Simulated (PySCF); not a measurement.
**CH6OSSi: polarizability calculation**

System: CH6OSSi, SMILES C[SiH](O)S.
Method: BP86/def2-SVP, RKS (PySCF 2.14.0).

The geometry comes from this level: PBE0-D4/def2-TZVP.

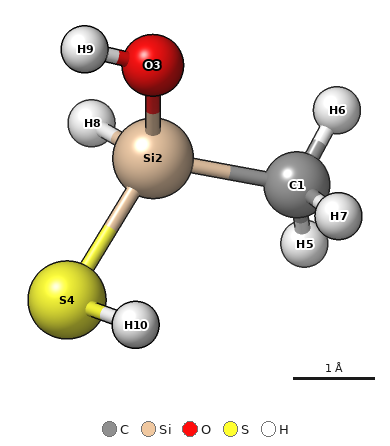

Fig. 1: The input geometry (ball-and-stick view, seen at a tilt; atoms are numbered from 1 in the order of the input). Bond lengths as drawn: C–H 1.09 Å, C–Si 1.85 Å, H–O 0.96 Å, H–S 1.34 Å, H–Si 1.49 Å, O–Si 1.65 Å and S–Si 2.14 Å.

**Key numbers**

| quantity | value |
| --- | --- |
| outcome | converged |
| total energy | −804.342074 hartree |
| basis functions | 94 |
| HOMO | −6.11 eV |
| LUMO | 0.13 eV |
| dipole moment | 0.90 D |
| hardware | 1 thread of Arm Neoverse V1, 24 GiB of memory available, shared host |
| wall time | 48 s |
| peak memory | 0.24 GiB |

**Input (calc.py)**
```python
# C[SiH](O)S
import numpy
from pyscf import gto, dft
from pyscf.prop.polarizability import rks

mol = gto.M(
    atom='''
C     -0.953400     0.912900    -0.368400
Si    -0.031700    -0.579100     0.226500
O      0.661100    -0.139100     1.653400
S      1.417200    -1.286300    -1.182600
H     -1.481700     0.692300    -1.297900
H     -1.681600     1.230200     0.382200
H     -0.267500     1.743800    -0.548700
H     -0.914800    -1.764500     0.386800
H      1.285100    -0.756400     2.039200
H      2.050600    -0.105000    -1.287800
''',
    charge=0,
    verbose=3,
    max_memory=1860,
    basis='def2-svp',
    spin=0,
)

ks = dft.RKS(mol)
ks.xc = 'bp86'
ks.conv_tol = 1e-10
ks.grids.level = 0
ks.kernel()
if not ks.converged:
    ks = ks.newton().run(ks.mo_coeff, ks.mo_occ)

etot = ks.e_tot
print('E(%s) = %.9f' % ('BP86', etot))
pol = rks.Polarizability(ks)
alpha = pol.polarizability()
print('isotropic polarizability %.4f bohr^3' % (numpy.trace(alpha) / 3))
alpha_w = pol.polarizability_with_freq(freq=0.0774)
```

Run as:
```bash
OMP_NUM_THREADS=1 python calc.py
```

**What the program printed**
```
converged SCF energy = -804.342074191995
E(BP86) = -804.342074192
isotropic polarizability 51.8286 bohr^3
```

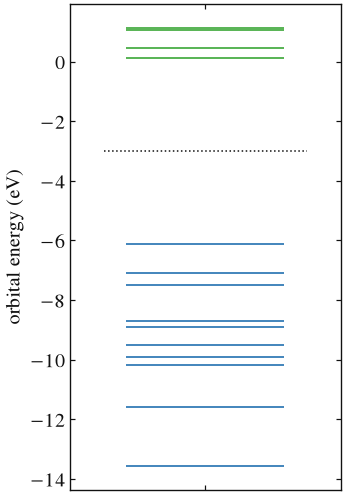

Fig. 2: Orbital energies near the frontier; the dotted line parts filled from empty levels, and levels within 0.02 eV of each other stand side by side. Highest filled −6.11 eV, lowest empty 0.13 eV, 6.24 eV apart.
